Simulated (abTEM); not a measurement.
# Diffracted beams against thickness: AgB₂ along [210]

AgB₂, hexagonal, space group P6/mmm (No. 191), with a = 3.019 Å and c = 4.069 Å. A parallel beam of 300 keV electrons enters along [210]; the intensities behind ever thicker crystals come from a multislice simulation (abTEM), averaged over 3 snapshots of vibrating atoms. Each diffracted beam stands for itself alone; its equivalents by symmetry are as strong.

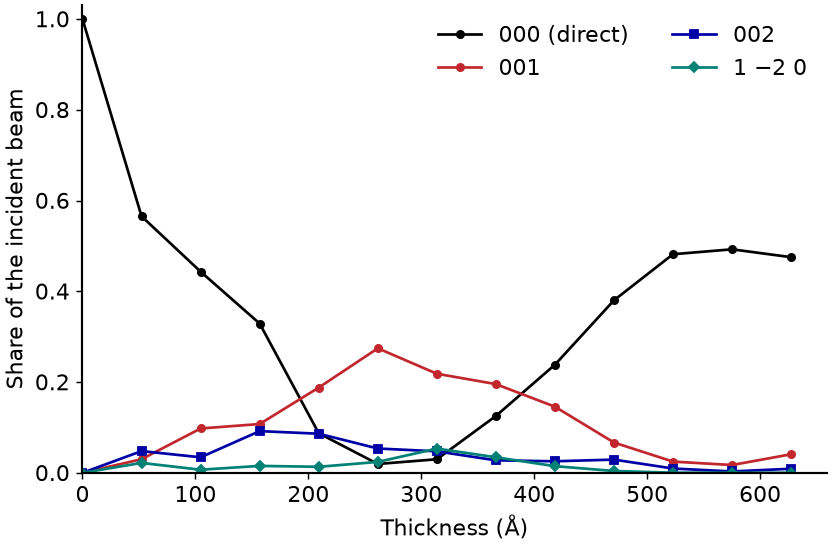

The direct beam falls to 2 % near 262 Å and is back at 49 % near 575 Å. Electrons scatter so strongly that those in the diffracted beams are scattered back again; in thick crystals intensity swings to and fro between the beams. The strongest diffracted beam, 001, reaches 27.4 % at 262 Å. The potential includes the change by bonding. With free atoms instead, the largest difference among the thicknesses shown is on 000 at 628 Å: 11.1 instead of 47.5 %. The points lie 52 Å apart, so quicker swings would not show. The run says nothing on whether this crystal structure is the stable one.

Run time: 1.9 min on 1 thread of Intel Xeon at 2.80GHz (Skylake/Cascade Lake), shared host (abTEM, diffraction pattern, AgB2).
